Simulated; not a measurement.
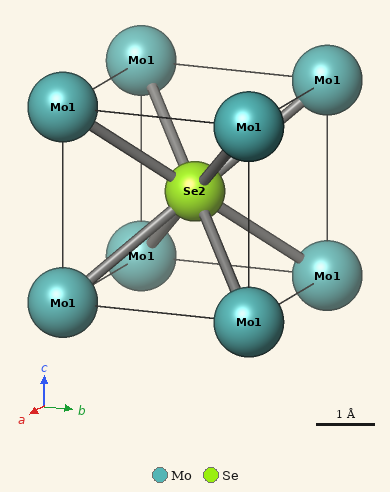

Figure 1. The structure as given in the input (ball-and-stick view of the cell of the calculation, seen slightly off an axis; atoms are numbered from 1 in the order of the input). An atom can appear more than once, as a periodic image.

MoSe: geometry relaxation

The run: geometry relaxation of MoSe (Pm-3m, 2 atoms in the cell). Method and program: DFT r2SCAN+U, scalar-relativistic, plane waves, PAW, Ueff = 4.38 eV on Mo d, spin-polarised.

The structure was built on a prototype by a generator; it need not be a known phase. Figures and captions count atoms from 1; the log counts them from 0 in places.

**Log**
```
Mo: projections on atomic orbitals take those of the free atom [Ar 3d10] 4s2 4p6 4d5 5s1, of charge +0.00 (hamiltonian.pseudopotentials.projection_atoms); the dataset's partial waves leave at most 6.0e-6 of an orbital's norm unspanned inside its sphere
Se: projections on atomic orbitals take those of the free atom [Ar] 3d10 4s2 4p4, of charge +0.00 (hamiltonian.pseudopotentials.projection_atoms); the dataset's partial waves leave at most 2.3e-6 of an orbital's norm unspanned inside its sphere
Engine: dft, x86_64-unknown-linux-gnu
Pseudopotentials: kind: paw
Pseudopotential: Mo, paw, valence charge 14, recommended cutoff 500 eV (meta_gga), Mo.paw
Pseudopotential: Se, paw, valence charge 16, recommended cutoff 500 eV (meta_gga), Se.paw
Functional definition: r2SCAN
  parameter k0 = 0.174
  parameter k1 = 0.065
  parameter a1 = 4.9479
  exchange = r2scan_x(k0 = k0, k1 = k1, a1 = a1)
  correlation = r2scan_c
Crystal: 2 atoms, lattice volume = 44.033 Å³
Basis set: ecut = 500 eV, 1141 PW (Γ), exchange–correlation on 108×108×108 points (64 copies of the dense FFT grid, shifted against one another)
Bands: 20, of which v1, the nominal top of the filled ones, is band 15 counted from 1 (14 counted from 0)
Symmetry: 48 space group operations
Space group: Pm-3m (ITA 221), of the structure as read, at distance tolerance 3.5e-5 Å
Magnetic group: BNS 221.92 (UNI 1594), of the structure as read, at distance tolerance 3.5e-5 Å
k-points: 84 of 1728
Non-local potential: Mo, projectors of the file, l = 0: 3, l = 1: 2, l = 2: 2, l = 3: 1
Non-local potential: Se, projectors of the file, l = 0: 2, l = 1: 2, l = 2: 3, l = 3: 1
PAW form: soft (Blöchl's): semilocal exchange-correlation on the pseudo side does not see the compensation charge
PAW frozen core: Mo, regenerated for the run's functional (the file was generated under x = pbe(κ = 0.804, μ = 0.2195149727645171), c = pbe(β = 0.06672455060314922))
PAW frozen core: Se, regenerated for the run's functional (the file was generated under x = pbe(κ = 0.804, μ = 0.2195149727645171), c = pbe(β = 0.06672455060314922))
PAW one-centre angular grid: Mo, 590 points (default); XC on 160 Gauss nodes
PAW one-centre angular grid: Se, 590 points (default); XC on 160 Gauss nodes
Initial density: superposition of atomic densities (chi_scale 0.1, normalization cell)
Starting moments: Σ|m| = 2 μB on 1 of 2 sites
Initial wavefunctions: pseudopotential atomic-orbital guess
Functional: x = r2scan, c = r2scan; τ floored in thin density (d = 2e-4 eV/Å³)
SCF iter   1: F=—  HF=-10440.690144 eV  |F-HF|=—  |Δ(HF+E_count)|=         —  Δρ=5.99e-2 (↑2.11e-2 ↓5.99e-2)  dr2=2.51e0  dr2_τ=9.69e-2  dr2_m=5.59e-1  M=3.511 μB ∫|m|=3.621 μB  β_m=1.00  ethr=3.10e-3  ⟨swp⟩=5.4  Hψ=14190  notcnv=0
preconditioner: auto → Kerker (q_TF=auto, 2.559 Å⁻¹)  [metal: Δε(μ)=0.023 eV  Ē_g=8.582 eV  σ=0.100 eV  W_gap=0.13  n_scr=18 (ndim 8)  ℏωp=19.4 eV  f_vac=0.000  D(μ)=1.93/eV (n_scr^D=18)]
spin=Collinear: Kerker preconditioning applied to the charge; magnetization (m = ρ↑ − ρ↓) channel mixes plain (no charge-response kernel on spin).
SCF iter   2: F=—  HF=-10441.612056 eV  |F-HF|=—  |Δ(HF+E_count)|=   9.22e-1  Δρ=2.83e-2 (↑1.08e-2 ↓2.83e-2)  dr2=6.91e-1  dr2_τ=2.04e-2  dr2_m=1.18e-1  M=4.000 μB ∫|m|=4.369 μB  β_m=1.00  ethr=3.10e-3  ⟨swp⟩=2.5  Hψ=6206  notcnv=0  defer=100  κ⁻¹=1.0e0(r=1)
SCF iter   3: F=—  HF=-10442.043232 eV  |F-HF|=—  |Δ(HF+E_count)|=   4.31e-1  Δρ=9.68e-3 (↑6.96e-3 ↓9.68e-3)  dr2=7.04e-2  dr2_τ=5.77e-3  dr2_m=1.73e-2  M=4.000 μB ∫|m|=4.640 μB  β_m=1.00  ethr=2.30e-3  ⟨swp⟩=2.0  Hψ=4645  notcnv=0  defer=100  κ⁻¹=1.5e-2(r=2)
SCF iter   4: F=—  HF=-10442.322278 eV  |F-HF|=—  |Δ(HF+E_count)|=   2.79e-1  Δρ=6.66e-3 (↑6.66e-3 ↓3.51e-3)  dr2=2.17e-2  dr2_τ=1.55e-3  dr2_m=4.92e-3  M=4.000 μB ∫|m|=4.791 μB  β_m=1.00  ethr=2.35e-4  ⟨swp⟩=2.5  Hψ=5827  notcnv=0  defer=100  κ⁻¹=1.7e-3(r=3)
SCF iter   5: F=—  HF=-10442.472873 eV  |F-HF|=—  |Δ(HF+E_count)|=   1.51e-1  Δρ=2.19e-3 (↑2.19e-3 ↓9.79e-4)  dr2=2.83e-3  dr2_τ=1.46e-4  dr2_m=5.39e-4  M=4.000 μB ∫|m|=4.846 μB  β_m=1.00  ethr=7.23e-5  ⟨swp⟩=2.5  Hψ=6876  notcnv=0  defer=100  κ⁻¹=5.0e-5(r=4)
SCF iter   6: F=—  HF=-10442.552518 eV  |F-HF|=—  |Δ(HF+E_count)|=   7.96e-2  Δρ=1.58e-3 (↑1.58e-3 ↓6.51e-4)  dr2=1.80e-3  dr2_τ=2.52e-5  dr2_m=2.45e-4  M=4.000 μB ∫|m|=4.881 μB  β_m=1.00  ethr=9.43e-6  ⟨swp⟩=2.0  Hψ=5498  notcnv=0  defer=100
Mixer restart at iter 6: flushing history
spin-set hold released at iteration 6 (site moments contracting): the magnetisation degrees of freedom join the quasi-Newton model from the next iteration; the mixer history was flushed
SCF iter   7: F=—  HF=-10442.593623 eV  |F-HF|=—  |Δ(HF+E_count)|=   4.11e-2  Δρ=1.33e-3 (↑1.33e-3 ↓6.64e-4)  dr2=2.14e-3  dr2_τ=1.99e-5  dr2_m=9.64e-5  M=4.000 μB ∫|m|=4.907 μB  β_m=1.00  ethr=6.01e-6  ⟨swp⟩=2.0  Hψ=4294  notcnv=0  defer=98  κ⁻¹=1.0e0(r=1)
SCF iter   8: F=—  HF=-10442.637382 eV  |F-HF|=—  |Δ(HF+E_count)|=   4.38e-2  Δρ=8.56e-4 (↑5.32e-4 ↓8.56e-4)  dr2=1.53e-3  dr2_τ=7.93e-6  dr2_m=1.35e-5  M=4.000 μB ∫|m|=4.964 μB  β_m=1.00  ethr=6.01e-6  ⟨swp⟩=2.0  Hψ=6250  notcnv=0  defer=98  κ⁻¹=2.0e-3(r=2)
SCF iter   9: F=—  HF=-10442.637187 eV  |F-HF|=—  |Δ(HF+E_count)|=   1.95e-4  Δρ=2.95e-4 (↑2.95e-4 ↓2.32e-4)  dr2=8.19e-5  dr2_τ=2.14e-6  dr2_m=3.03e-6  M=4.000 μB ∫|m|=4.955 μB  β_m=1.00  ethr=5.09e-6  ⟨swp⟩=2.0  Hψ=4351  notcnv=0  defer=98  κ⁻¹=3.8e-4(r=3)
SCF iter  10: F=—  HF=-10442.637201 eV  |F-HF|=—  |Δ(HF+E_count)|=   1.41e-5  Δρ=1.86e-4 (↑1.81e-4 ↓1.86e-4)  dr2=3.38e-5  dr2_τ=9.80e-7  dr2_m=1.46e-7  M=4.000 μB ∫|m|=4.956 μB  β_m=1.00  ethr=2.73e-7  ⟨swp⟩=2.3  Hψ=4405  notcnv=0  defer=98  κ⁻¹=1.8e-4(r=4)
SCF iter  11: F=—  HF=-10442.637224 eV  |F-HF|=—  |Δ(HF+E_count)|=   2.25e-5  Δρ=7.08e-5 (↑6.63e-5 ↓7.08e-5)  dr2=4.55e-6  dr2_τ=2.08e-7  dr2_m=2.59e-7  M=4.000 μB ∫|m|=4.957 μB  β_m=1.00  ethr=1.13e-7  ⟨swp⟩=2.5  Hψ=5693  notcnv=0  defer=98  κ⁻¹=3.4e-5(r=5)
SCF iter  12: F=—  HF=-10442.637228 eV  |F-HF|=—  |Δ(HF+E_count)|=   4.04e-6  Δρ=2.49e-5 (↑2.49e-5 ↓2.02e-5)  dr2=5.23e-7  dr2_τ=1.96e-8  dr2_m=2.18e-8  M=4.000 μB ∫|m|=4.957 μB  β_m=1.00  ethr=1.52e-8  ⟨swp⟩=2.2  Hψ=5257  notcnv=0  defer=98  κ⁻¹=4.5e-6(r=6)
SCF iter  13: F=—  HF=-10442.637228 eV  |F-HF|=—  |Δ(HF+E_count)|=   4.31e-7  Δρ=1.56e-5 (↑1.45e-5 ↓1.56e-5)  dr2=2.96e-7  dr2_τ=6.87e-9  dr2_m=5.10e-10  M=4.000 μB ∫|m|=4.956 μB  β_m=1.00  ethr=1.74e-9  ⟨swp⟩=2.0  Hψ=5543  notcnv=0  defer=98  κ⁻¹=1.1e-6(r=7)
SCF iter  14: F=—  HF=-10442.637228 eV  |F-HF|=—  |Δ(HF+E_count)|=   4.18e-7  Δρ=5.24e-6 (↑5.24e-6 ↓4.59e-6)  dr2=1.88e-8  dr2_τ=1.16e-9  dr2_m=2.83e-9  M=4.000 μB ∫|m|=4.956 μB  β_m=1.00  ethr=3.33e-10  ⟨swp⟩=5.0  Hψ=13968  notcnv=0  κ⁻¹=1.8e-7(r=8)
SCF iter  15: F=-10442.637228 eV  HF=-10442.637228 eV  |F-HF|=3.07e-9  |Δ(HF+E_count)|=   2.99e-8  Δρ=2.32e-6 (↑2.29e-6 ↓2.32e-6)  dr2=3.19e-9  dr2_τ=2.13e-10  dr2_m=9.21e-12  M=4.000 μB ∫|m|=4.956 μB  ethr=6.27e-11  ⟨swp⟩=3.1  Hψ=9018  notcnv=0
the search or the solves at the SCF's close seem to have found levels that the self-consistency loop had missed (the run counts 1). By its estimate they hold under 1e-12 electrons; where the run keeps them, the occupations were computed again with them
SCF 1 converged in 15 iterations: F = -10442.637228 eV  dr2 = 3.19e-9
  greatest PAW one-centre occupation: 1.003 electrons in one spin orbital (limit 2), on the Mo atom at site 0 (counted from 0), in its partial waves of l = 1
relax step   1: F+E_penalty+E_count = -10442.63722844 eV  Δ(F+E_penalty+E_count) = +0.000e0 eV  max|allowed force component| = 1.233e-31 eV/Å  Δτ_max = 0.0000 Å  P = +0.038 GPa  Ω = 44.033 Å³  (15 SCF iters, dr2 threshold 1.00e-7 eV, accepted)
Initial density: handed on by an earlier stage of this run
Starting moments: Σ|m| = 2 μB on 1 of 2 sites; this step starts from the density that it was given
Initial wavefunctions: pseudopotential atomic-orbital guess (no wavefunctions were taken with the density)
iter 1 solved again at ethr=3.46e-9 eV; its pass at ethr=3.10e-3 eV (dr2=1.04e-6 eV) is discarded
SCF iter   1: F=—  HF=-10442.637228 eV  |F-HF|=—  |Δ(HF+E_count)|=         —  Δρ=2.32e-6 (↑2.28e-6 ↓2.32e-6)  dr2=3.16e-9  dr2_τ=2.12e-10  dr2_m=1.09e-11  M=4.000 μB ∫|m|=4.956 μB  β_m=1.00  ethr=3.46e-9  ⟨swp⟩=3.8  Hψ=25774  notcnv=0
preconditioner: auto → Kerker (q_TF=auto, 2.559 Å⁻¹)  [metal: Δε(μ)=0.014 eV  Ē_g=10.031 eV  σ=0.100 eV  W_gap=0.08  n_scr=18 (ndim 8)  ℏωp=19.4 eV  f_vac=0.000  D(μ)=0.30/eV (n_scr^D=0)]
spin=Collinear: Kerker preconditioning applied to the charge; magnetization (m = ρ↑ − ρ↓) channel mixes plain (no charge-response kernel on spin).
SCF iter   2: F=—  HF=-10442.637228 eV  |F-HF|=—  |Δ(HF+E_count)|=   2.80e-8  Δρ=1.74e-6 (↑1.73e-6 ↓1.74e-6)  dr2=1.89e-9  dr2_τ=9.81e-11  dr2_m=2.20e-12  M=4.000 μB ∫|m|=4.956 μB  β_m=1.00  ethr=1.05e-11  ⟨swp⟩=2.1  Hψ=5781  notcnv=0  κ⁻¹=1.0e0(r=1)
SCF iter   3: F=—  HF=-10442.637228 eV  |F-HF|=—  |Δ(HF+E_count)|=   4.85e-9  Δρ=6.70e-7 (↑6.70e-7 ↓6.47e-7)  dr2=4.15e-10  dr2_τ=9.50e-12  dr2_m=9.68e-13  M=4.000 μB ∫|m|=4.956 μB  β_m=1.00  ethr=6.31e-12  ⟨swp⟩=2.0  Hψ=5878  notcnv=0  κ⁻¹=5.0e-2(r=2)
SCF iter   4: F=—  HF=-10442.637228 eV  |F-HF|=—  |Δ(HF+E_count)|=  6.82e-10  Δρ=2.94e-7 (↑2.94e-7 ↓2.81e-7)  dr2=8.87e-11  dr2_τ=1.26e-12  dr2_m=1.97e-13  M=4.000 μB ∫|m|=4.956 μB  β_m=1.00  ethr=1.38e-12  ⟨swp⟩=2.0  Hψ=5873  notcnv=0  κ⁻¹=1.0e-2(r=3)
SCF iter   5: F=—  HF=-10442.637228 eV  |F-HF|=—  |Δ(HF+E_count)|=  1.09e-11  Δρ=1.95e-7 (↑1.87e-7 ↓1.95e-7)  dr2=3.83e-11  dr2_τ=8.38e-13  dr2_m=9.41e-14  M=4.000 μB ∫|m|=4.956 μB  β_m=1.00  ethr=1.00e-12  ⟨swp⟩=2.1  Hψ=4495  notcnv=0  κ⁻¹=5.6e-3(r=4)
SCF iter   6: F=-10442.637228 eV  HF=-10442.637228 eV  |F-HF|=3.64e-12  |Δ(HF+E_count)|=  3.82e-11  Δρ=5.61e-8 (↑5.61e-8 ↓5.27e-8)  dr2=2.31e-12  dr2_τ=1.32e-13  dr2_m=7.95e-14  M=4.000 μB ∫|m|=4.956 μB  ethr=1.00e-12  ⟨swp⟩=5.0  Hψ=12773  notcnv=0
SCF 2 converged in 6 iterations: F = -10442.637228 eV  dr2 = 2.31e-12
relax step   2: F+E_penalty+E_count = -10442.63722844 eV  Δ(F+E_penalty+E_count) = -4.078e-9 eV  max|allowed force component| = 4.470e-30 eV/Å  Δτ_max = 0.0000 Å  P = +0.038 GPa  Ω = 44.033 Å³  stress off target by 3.80e-2 GPa  SCF on the basis re-selected at this cell (its energy is not comparable with the rows above)  (6 SCF iters)
```

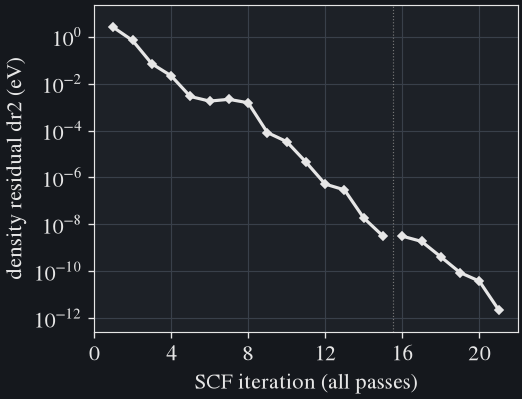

Figure 2. Convergence of the self-consistent field: density residual dr2 against the SCF iteration. The dotted lines part the SCF passes of the relaxation: geometry steps, rejected trials and re-solves on a re-selected basis. The passes take 15 and 6 iterations.

```
basis re-selected at this cell: Δ(F+E_penalty+E_count) = -4.078e-9 eV, ΔP = +0.000 GPa vs the last step (what re-selecting the basis moved, of the pressure what is left beyond the Pulay correction that the steps carried, after the strain that the cell walked since its last selection, with what the two solves' SCF thresholds leave and, on support functions, any second-order correction that the steps lacked; it is no measure of the basis error at this ecutwfc). This SCF's stress stands 3.80e-2 GPa from its target on what of the cell is left free (relax.cell.stress_tol is 5.00e-2 GPa) and its largest allowed force component is 4.47e-30 eV/Å (relax.f_tol is 1.00e-2 eV/Å): within both
SCF converged after 6 iterations
Stability not checked: this state was not tested for a lower state beside it, because the mixer in use, unlike msr1, does not test its closes by its own steps (another_mixer; see scf.mixing.algorithm and scf.lower_state_search)
Magnetization: 4.0000 μB (17.0000 up, 13.0000 down)
Absolute magnetization: 4.9328 μB (∫|ρ↑−ρ↓|, with the PAW one-centre terms)
Spin contamination: 0.3764 ħ² per cell (⟨S²⟩ above its minimum at these occupations)
Per-site moments (μB) at R_I (Å): [(3.782858983486714, 1.2614799104640946), (-0.4428458815275728, 1.2614799104640946)]
Free energy (F): -10442.637228 eV
Harris-Foulkes:  -10442.637228 eV  (|F-HF|=3.64e-12)
Internal energy: -10442.635710 eV  (E = F + TS)
E sigma→0 (E₀):  -10442.636469 eV
Entropy (-TS):   -0.001519 eV (-0.759 meV/atom)
Fermi energy:    12.408838 eV
--- Per-component energies (eV) ---
  E_band       = -518.305950
  E_kinetic    = 560.462076
  E_local      = -3232.111949  (includes V_loc(G=0)·N_el)
  E_nonlocal   = -445.274444
  E_hartree    = 1443.913777
  E_xc         = -275.805451
  E_vxc        = -361.050289  (∫ρ·V_xc dr)
  E_hubbard    = 1.252155  (on-site DFT+U / exact-exchange correction)
  E_vhub       = -8.304009  (the Hubbard potential's part of the band-sum identity)
  E_paw        = -5145.770064  (= ΣΔE_a)
  E_vpaw       = 57.385486  (= ΣTr[D̂ρ^β])
  E_aug_tail   = -0.000195  (compensation charges beyond the density's cutoff)
  E_vtau       = 22.759864  (kinetic-family band-sum trace: ∫τ·v_τ [+ j·A + Jᵃ·Aᵃ] dr)
  E_ewald      = -3347.315641
  E_core_change = -1.985974  (= ΣΔE_core)
  E_smearing   = -0.001519  (= −TS)
  E_closure    = -0.000000  (closes the sum)
  Σ components = -10442.637228   (vs F -10442.637228, Δ=0.00e0)
--- Forces (eV/Å), atoms counted from 1 ---
  atom   1  Mo     0.00000000    -0.00000000    -0.00000000
  atom   2  Se    -0.00000000     0.00000000    -0.00000000
  max |Σ_I F_I| component: 5.78e-30 eV/Å
--- Stress (GPa, compression-positive) ---
        0.038029       0.000000       0.000000
       -0.000000       0.038029      -0.000000
        0.000000       0.000000       0.038029
  P = ⅓ Tr σ = 0.0380 GPa (0.380 kbar)
--- Band table (eV; the first three rows and the last of 168) ---
  k-point 0 ↑: bands = ["-51.3099", "-36.4565", "-36.4565", "-36.4565", "-36.4541", "-36.4541", "-24.8921", "-24.8921", "-24.8921", "-2.1504", "7.0085", "7.0085", "9.9177", "9.9177", "9.9177", "10.8655", "10.8655", "10.8655", "12.6604", "20.9406"]
  k-point 1 ↑: bands = ["-51.3097", "-36.4565", "-36.4565", "-36.4565", "-36.4541", "-36.4540", "-24.8981", "-24.8916", "-24.8916", "-2.0972", "7.0006", "7.0332", "9.6001", "9.6001", "9.9269", "10.3431", "11.2346", "11.2346", "13.2611", "20.7749"]
  k-point 2 ↑: bands = ["-51.3092", "-36.4566", "-36.4566", "-36.4564", "-36.4541", "-36.4536", "-24.9141", "-24.8903", "-24.8903", "-1.9453", "6.8549", "7.1021", "9.1042", "9.1042", "9.7216", "9.9523", "11.8832", "11.8832", "14.2178", "20.3493"]
  k-point 83 ↓: bands = ["-48.2124", "-36.5273", "-36.5273", "-36.5273", "-36.5251", "-36.5251", "-21.4046", "-21.4046", "-21.4046", "-0.6601", "7.7506", "7.7506", "7.7506", "16.3204", "16.3204", "16.3204", "18.6810", "18.6810", "18.6810", "18.8194"]
Occupation matrices written to [file]
--- Relaxed structure (1 steps of the walk, 1 accepted, 1 SCFs on fresh bases) ---
  F+E_penalty+E_count = -10442.63722844 eV   max|allowed force component| = 4.470e-30 eV/Å   (the final SCF, on the basis selected at the relaxed cell)
  cell:  # Å, volume = 44.0329 Å³
    - [3.5312279558, 0.0, 0.0]
    - [0.0, 3.5312279558, 0.0]
    - [0.0, 0.0, 3.5312279558]
  atoms:
    - { symbol: Mo, position: [0.0, 0.0, 0.0] }
    - { symbol: Se, position: [0.5, 0.5, 0.5] }
--- Löwdin populations: 2 sites ---
  site symbol       q [e]    m [muB]
     0     Mo     13.4151     4.5138
     1     Se     16.4870    -0.5716
  spilling = 0.003265 (of n_electrons = 30.000000)
```

**File populations.tsv**
```
# site	symbol	l	j	q_up	q_dn
# orbitals = lowdin
# n_electrons = 30.000000
# spilling = 0.003265
# projection_atom_Mo: [Ar 3d10] 4s2 4p6 4d5 5s1
# projection_atom_Se: [Ar] 3d10 4s2 4p4
0	Mo	0_4S	-	0.995607	0.994525
0	Mo	0_5S	-	0.313513	0.178200
0	Mo	1_4P	-	2.998924	2.997631
0	Mo	2_4D	-	4.656386	0.280285
1	Se	0_4S	-	0.965061	0.919316
1	Se	1_4P	-	1.992685	2.610082
1	Se	2_3D	-	4.999965	4.999883
```

**Trajectory as extended XYZ (Å, eV, eV/Å), 2 frames, from step=1 to step=2**
```
2
Lattice="3.5312 0.0000 0.0000 0.0000 3.5312 0.0000 0.0000 0.0000 3.5312" Properties=species:S:1:pos:R:3:forces:R:3 step=1 energy=-10442.63723 pressure_GPa=0.04
Mo    0.0000    0.0000    0.0000    0.0000   0.0000   0.0000
Se    1.7656    1.7656    1.7656    0.0000   0.0000   0.0000
2
Lattice="3.5312 0.0000 0.0000 0.0000 3.5312 0.0000 0.0000 0.0000 3.5312" Properties=species:S:1:pos:R:3:forces:R:3 step=2 energy=-10442.63723 pressure_GPa=0.04
Mo    0.0000    0.0000    0.0000    0.0000   0.0000   0.0000
Se    1.7656    1.7656    1.7656    0.0000   0.0000   0.0000
```

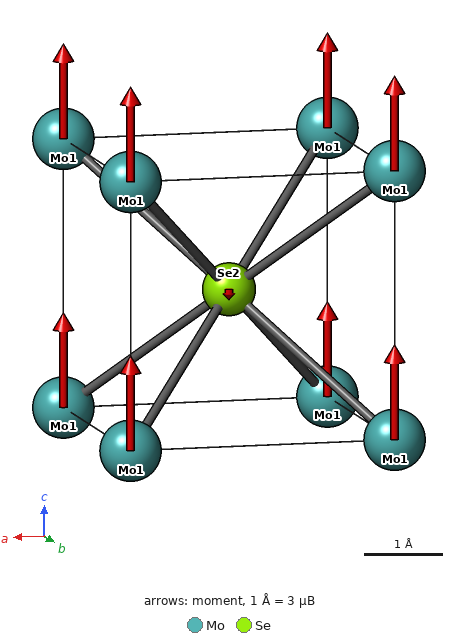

Figure 3. Magnetic moments of the sites as red arrows (ball-and-stick view of the cell of the calculation, seen at an oblique angle; atoms are numbered from 1 in the order of the input); small moments hardly show. The run is collinear, so the axis drawn is arbitrary. Site moments: Mo1 (3.78 μB); Se2 (−0.44 μB). They are counted near the atoms and needn't add up to the moment of the cell.

The run was set up as follows.

**The input**
```yaml
crystal:
  lattice:
    - [3.5312279558, 0.0, 0.0]
    - [0.0, 3.5312279558, 0.0]
    - [0.0, 0.0, 3.5312279558]
  atoms:
    - { symbol: Mo, position: [0.0, 0.0, 0.0], spin: 2.0 }
    - { symbol: Se, position: [0.5, 0.5, 0.5] }
basis:
  ecutwfc: 500
kpoints:
  mp_grid: { grid: [12, 12, 12] }
hamiltonian:
  xc: r2scan
  hubbard: { sites: [{ species: Mo, l: d, u_eff: 4.38 }] }
scf:
  occupations: { method: gaussian, width: 0.1 }
output:
  forces: true
  stress: true
  eigenvalues: true
  populations: true
magnetization:
  spin_polarized: true
relax:
  adjacent_minimum: "off"
  f_tol: 0.01
  max_steps: 60
  cell: { stress_tol: 0.05 }
```

Command:
```bash
dft run input.yaml --threads 1 --pin off --max-ram 2560MiB --backend cpu --events-out ev --progress --plain --runs-dir out
```

**Summary**

```json
{"quantity": "outcome", "value": "converged"}
{"quantity": "space group (tolerance 0.01 Å)", "value": "Pm-3m (221)"}
{"quantity": "electrons treated", "value": "30"}
{"quantity": "free energy", "value": "−10442.6372 eV"}
{"quantity": "Fermi energy", "value": "12.409 eV"}
{"quantity": "gap on the k-point mesh", "value": "none (metallic)"}
{"quantity": "net moment of the cell", "value": "4.00 μB"}
{"quantity": "integrated absolute moment", "value": "4.93 μB"}
{"quantity": "pressure", "value": "0.04 GPa"}
{"quantity": "final volume", "value": "44.03 Å³"}
{"quantity": "largest force (length of the vector) at the end", "value": "under 0.001 eV/Å"}
{"quantity": "final cell", "value": "a = 3.531 Å, b = 3.531 Å, c = 3.531 Å, α = 90.00°, β = 90.00°, γ = 90.00°"}
{"quantity": "hardware", "value": "1 thread of AMD EPYC (Zen 3), 32 GiB of memory available, shared host"}
{"quantity": "wall time", "value": "36 s"}
{"quantity": "peak memory", "value": "0.65 GiB"}
```

**Notes**

The electronic state found may not be the lowest one.
